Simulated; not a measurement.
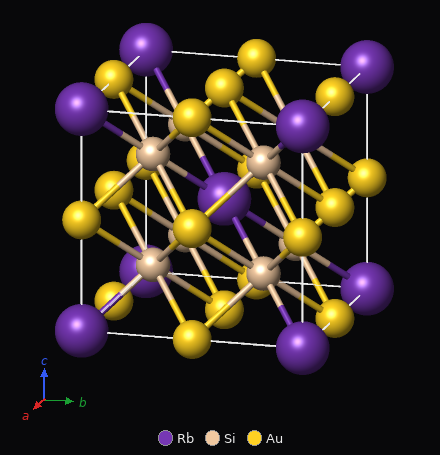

A ball-and-stick rendering, viewed slightly off an axis. The frame is the conventional unit cell; atoms at its boundary are shown with their periodic copies. Cell: a = 6.78 Å, b = 6.78 Å, c = 6.78 Å, α = 90.00°, β = 90.00°, γ = 90.00°.

Origin of the cell: a random cell made by a generator, so it need not be a real form of the compound. Earlier steps of the study may have refined or changed the cell and positions. It was run through an electronic-structure code as a DFT input.

**Describe the crystal.**

Its composition is RbSi$_{4}$Au$_{3}$. The space group is Im-3m (No. 229); the lattice is body-centred cubic. One cell contains 2 Rb, 8 Si, 6 Au, 16 atoms in all. Rb is coordinated by eight Si in a cubic arrangement at about 2.9 Å. Si is linked to six Au and two Rb in a cubic arrangement (about 2.9 Å to Au, 2.9 Å to Rb). About every Au there are eight Si in a cubic arrangement at about 2.9 Å. The bonds build a three-dimensional framework.

Theory: DFT PBE, scalar-relativistic, plane waves, PAW. Numerical settings: a kinetic-energy cutoff of 420 eV, k-points about 0.16 Å⁻¹ apart, Gaussian smearing of 0.1 eV, no spin polarisation.

**Classify it as metallic or gapped, with the value.**

A metal: bands cross the Fermi level.

**Predict the Bader charges.**

Rb +0.47 e; Si +0.28 e; Au -0.53 e.

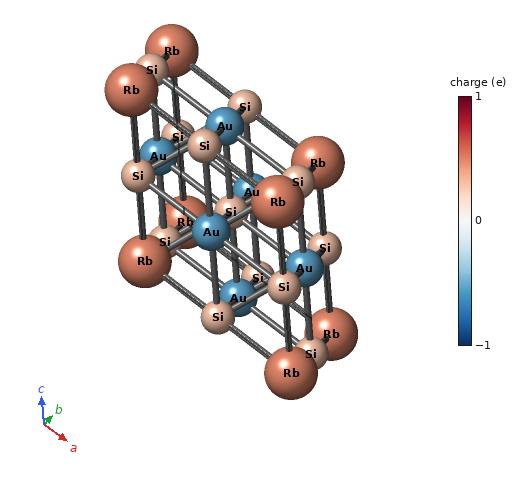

The atoms coloured by those charges. The run's cell of 8 atoms is drawn, so axes and origin can differ from the first picture.

**Is the structure in equilibrium?**

Yes. All forces vanish to within 0.01 eV/Å. The pressure is 0.0 GPa, close to zero.

Run time: the PBE single point behind this (8 atoms in its input) took 82 s on one thread of Intel Xeon Platinum 8488C (Sapphire Rapids), with a peak memory of 0.84 GiB. Launch command: `dft run input.yaml --threads 1 --pin off --max-ram 2048MiB --backend cpu --events-out ev --progress --plain --runs-dir out`. The host was shared, so the time is rough. The program was a development build.
